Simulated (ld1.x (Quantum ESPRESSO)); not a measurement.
# Pseudopotential generation for selenium: TM, LDA (PW92)

Do these settings give a usable potential? It is generated, then checked for transferability, scattering, ghosts and hardness.

Method: ld1.x (Quantum ESPRESSO) 7.5, LDA (PW92), scalar-relativistic.

## 1. Settings

The settings as typed:

```
element                        : selenium (Se, Z = 34)
type                           : norm-conserving Troullier–Martins (Kleinman–Bylander form)
frozen core                    : [Ne]
valence charge                 : 24
reference configuration        : 3s2 3p6 3d10 4s2 4p4
partial waves                  : 3p (bound): rc 0.60 bohr; 3d (bound): rc 0.60 bohr; 4f channel at 0.35 Ry: rc 0.50 bohr; 3s (bound): rc 0.65 bohr
occupied shells without a wave : 4p, 4s
local potential                : the s channel
core correction                : not asked for
```

An earlier all-electron run gives the scale for the radii.

All-electron outer shells of the reference configuration (LDA (PW92), scalar-relativistic, ld1.x):

```csv
shell,level (eV),outermost node (bohr),outermost maximum (bohr)
2s,-1604.71,0.06,0.17
2p,-1412.92,–,0.13
3s,-212.67,0.24,0.50
3p,-152.70,0.21,0.50
3d,-53.39,–,0.45
4s,-17.48,0.70,1.51
4p,-6.66,0.74,1.80
```

## 2. The generation run

Se.in reads:

```
 &input
   title='Se', zed=34., rel=1, dft='PW', iswitch=3,
   config='[Ar] 3d10 4s2 4p4 4f-2',
   nld=4, rlderiv=0.70, eminld=-18.0, emaxld=5.0, deld=0.04
 /
 &inputp
   pseudotype=2, tm=.true., lloc=0,
   nlcc=.false.,
   file_pseudopw='Se.UPF', file_wfcaegen='ae.wfc', file_wfcncgen='nc.wfc', file_beta='beta', file_chi='chi'
 /
4
3P  2  1   6.00   0.00  0.60  0.60  0.0
3D  3  2  10.00   0.00  0.60  0.60  0.0
4F  4  3  -2.00   0.35  0.50  0.50  0.0
3S  1  0   2.00   0.00  0.65  0.65  0.0
 &test
   configts(1)='3s2 3p6 3d10 4s2 4p4'
 /
```

Run with:

```bash
$ ld1.x < Se.in > Se.out
```

What the program wrote to Se.out (without the banner and most projector matrices):

```text
     Program LD1 v.7.5
     --------------------------- All-electron run ----------------------------

     Se
     scalar relativistic calculation

     atomic number is 34.00
     dft =PW   lsd =0 sic =0 latt =0  beta=0.20 tr2=1.0E-14
     Exchange-correlation= PW
                           (   1   4   0   0   0   0   0)
     mesh =1211 r(mesh) =  99.34906 a.u. xmin = -7.00 dx = 0.01250
     1 Ry =  13.60569312 eV, c = 137.03599908

     n l     nl                  e(Ry)          e(Ha)          e(eV)
     1 0     1S 1( 2.00)      -917.5321      -458.7661    -12483.6608
     2 0     2S 1( 2.00)      -117.9437       -58.9718     -1604.7055
     2 1     2P 1( 6.00)      -103.8475       -51.9237     -1412.9170
     3 0     3S 1( 2.00)       -15.6306        -7.8153      -212.6650
     3 1     3P 1( 6.00)       -11.2234        -5.6117      -152.7025
     3 2     3D 1(10.00)        -3.9239        -1.9620       -53.3874
     4 0     4S 1( 2.00)        -1.2850        -0.6425       -17.4832
     4 1     4P 1( 4.00)        -0.4892        -0.2446        -6.6554

     final scf error:  5.9E-15 reached in  25 iterations

     Etot =   -4853.578345 Ry,   -2426.789173 Ha,  -66036.297513 eV

     Ekin =    4950.969606 Ry,    2475.484803 Ha,   67361.373120 eV
     Encl =  -11707.502809 Ry,   -5853.751405 Ha, -159288.690458 eV
     Eh   =    2072.112906 Ry,    1036.056453 Ha,   28192.532311 eV
     Exc  =    -169.158048 Ry,     -84.579024 Ha,   -2301.512486 eV

     normalization and overlap integrals

     s(1S/1S) =  1.000000  <r> =   0.0441  <r2> =    0.0026  r(max) =   0.0287
     s(2S/2S) =  1.000000  <r> =   0.1962  <r2> =    0.0454  r(max) =   0.1651
     s(2P/2P) =  1.000000  <r> =   0.1713  <r2> =    0.0359  r(max) =   0.1318
     s(3S/3S) =  1.000000  <r> =   0.5752  <r2> =    0.3812  r(max) =   0.5021
     s(3P/3P) =  1.000000  <r> =   0.5904  <r2> =    0.4093  r(max) =   0.5021
     s(3D/3D) =  1.000000  <r> =   0.6311  <r2> =    0.4989  r(max) =   0.4487
     s(4S/4S) =  1.000000  <r> =   1.7888  <r2> =    3.6847  r(max) =   1.5085
     s(4P/4P) =  1.000000  <r> =   2.2971  <r2> =    6.2498  r(max) =   1.7970

     ------------------------ End of All-electron run ------------------------

     --------------------- Generating NC pseudopotential ---------------------

      Generating local pot.: lloc=0, matching radius rcloc =   0.6500

      Wfc   3P  rcut= 0.606  Using Troullier-Martins method

      Wfc   3D  rcut= 0.606  Using Troullier-Martins method

      Wfc   4F  rcut= 0.496  Using Troullier-Martins method

     ------------------- End of pseudopotential generation -------------------

     [... the all-electron block is printed once more ...]


     Computing logarithmic derivative in   0.69936
     Computing logarithmic derivative in   0.69936
     Computing the partial wave expansion
       no projector for channel:   0
     R is outside the sphere for l=    1 j= 0.00
     R is outside the sphere for l=    2 j= 0.00
     R is outside the sphere for l=    3 j= 0.00

     ---------------------- Testing the pseudopotential ----------------------

     Se
     scalar relativistic calculation

     atomic number is 34.00   valence charge is 24.00
     dft =PW   lsd =0 sic =0 latt =0  beta=0.20 tr2=1.0E-14
     mesh =1211 r(mesh) =  99.34906 xmin = -7.00 dx = 0.01250

     n l     nl             e AE (Ry)        e PS (Ry)    De AE-PS (Ry)
     1 0     3S   1( 2.00)      -15.63059      -15.63107        0.00048
     2 1     3P   1( 6.00)      -11.22342      -11.22398        0.00055
     3 2     3D   1(10.00)       -3.92390       -3.92384       -0.00007
     2 0     4S   1( 2.00)       -1.28499       -1.31325        0.02826  !
     3 1     4P   1( 4.00)       -0.48916       -0.49404        0.00488

     eps = 7.8E-15  iter = 18

     Etot =   -4853.578345 Ry,   -2426.789173 Ha,  -66036.297513 eV
     Etotps =  -744.063112 Ry,    -372.031556 Ha,  -10123.494371 eV

     Ekin =     488.119541 Ry,     244.059770 Ha,    6641.204680 eV
     Encl =   -1559.052010 Ry,    -779.526005 Ha,  -21211.983209 eV
     Ehrt =     619.602648 Ry,     309.801324 Ha,    8430.123487 eV
     Ecxc =     -56.420717 Ry,     -28.210358 Ha,    -767.642961 eV
     Epseu=    -236.312574 Ry,    -118.156287 Ha,   -3215.196368 eV

     ---------------------- End of pseudopotential test ----------------------
```

Wall time 2.4 s (1 thread of Intel Xeon 6975P-C, shared host). This counts the later configuration tests of the new file too.

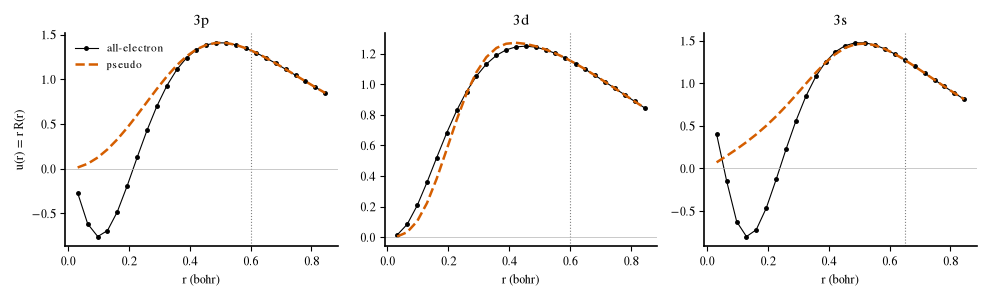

Bound waves of the atom and their pseudo partners (3p, 3d, 3s), with the matching radii dotted. The curves join 26 sampled radii, too few to resolve the innermost nodes.

(Continued in part 2 of 2.)
